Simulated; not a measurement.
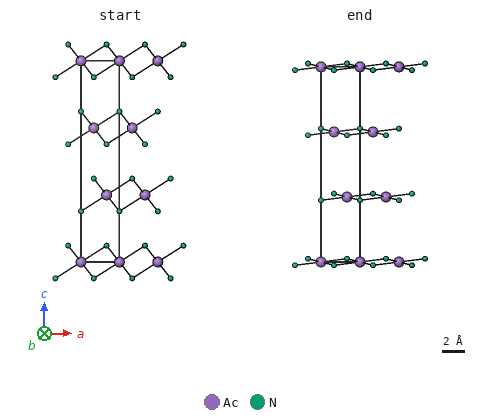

The structure of solid AcN₂ (built on the CdCl2 type) (coarse preliminary run) before (left) and after (right) a relaxation, at one scale.

Style: ball-and-stick. Shown: the conventional cell (3 times the calculation's cell), repeated 2 × 1 × 1 with one cell outlined, along the b axis. Lengths and directions refer to the drawn axes.

All numbers below come from an electronic-structure code, DFT PBEsol, scalar-relativistic, plane waves, PAW.

The input:
```yaml
crystal:
  lattice:
    - [2.0491452978, 1.1830745893, 6.1953379913]
    - [-2.0491452978, 1.1830745893, 6.1953379913]
    - [0.0, -2.3661491786, 6.1953379913]
  atoms:
    - { symbol: Ac, position: [0.0, 0.0, 0.0] }
    - { symbol: "N", position: [0.252, 0.252, 0.252] }
    - { symbol: "N", position: [0.748, 0.748, 0.748] }
basis:
  ecutwfc: 600
  ecutrho_ratio: 5
kpoints:
  mp_grid: { grid: [6, 6, 6] }
hamiltonian:
  xc: pbesol
scf:
  occupations: { method: gaussian, width: 0.05 }
output:
  forces: true
  stress: true
  eigenvalues: true
relax:
  f_tol: 0.04
  max_steps: 40
  cell: { stress_tol: 0.4, fix: [volume] }
```

What changed between the two?

Answer. After 8 accepted moves (9 points after the start) the energy has fallen by 782 meV per atom. The largest force component goes from 2.3 to 0.015 eV/Å. Pressure: −11.39 GPa at the start and −0.12 GPa at the end. The SCF was repeated once at an unchanged geometry on a basis and grid sized afresh for the cell, which shifted the energy by less than 0.05 meV per atom at most. The largest moves relative to the cell, 1.16 Å, are those of N2 and N3. N3 goes along −c. Ac stays in place. The drawn cell changes at constant volume: a = b 4.098 → 4.161 Å (+1.5 %), c 18.586 → 18.031 Å (−3.0 %). Some distances before and after: Ac1–N2 2.808 → 2.421 Å. Bond angles that change, for instance: N2–Ac1–N3 86.3° → 61.5°, N2–Ac1–N2 93.7° → 118.5°, Ac1–N3–Ac1 93.7° → 118.5°. The space group stays R-3m (No. 166). The run took of the order of 4 core-minutes on a shared host.
